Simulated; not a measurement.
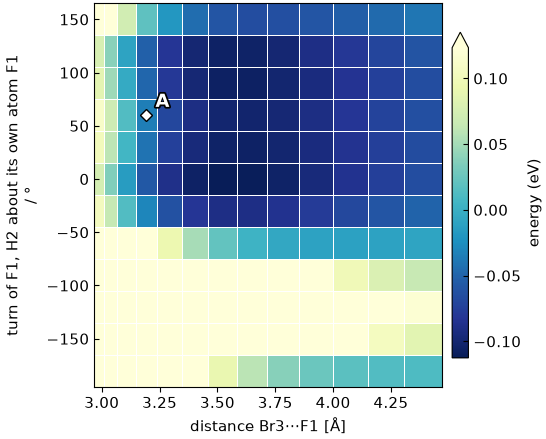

The pair FH···BrH. The turn is about an axis along (−0.84, 0.43, −0.33) in the frame of the relaxed pair, normal to the line between the partners. First axis: distance Br3···F1. Second axis: turn of F1, H2 about its own atom F1. The grid has 13 × 12 points. Points are written as (first, second). Energies: eV, counted from the two partners far apart, frozen as in the relaxed pair, each in its own basis (no counterpoise correction). Energies and slopes of some neighbouring points disagree (a jump in structure or state, or too coarse a mesh). These are results of RHF-MP2, frozen core/def2-TZVPD, not measurements.

Drawn: one coloured cell a grid point, one colour for all values above the top of the scale, the point A.

Is A at rest? If not, where is it pushed?

Answer. A, at (3.190 Å, 60°), is not a stationary point. The computed force is 0.44 eV for each Å towards larger values of distance Br3···F1 and 0.00018 eV for each degree towards larger values of the second coordinate.

Timing: the MP2/def2-TZVPD run behind this (4 atoms in its input) took 7.9 min of wall time on one thread of Arm Neoverse V2. Command: `dft run input.yaml --threads 1 --pin off --max-ram 2560MiB --backend cpu --events-out ev --progress --plain --runs-dir out`. The host was shared, so the time is rough. The program was a development build.
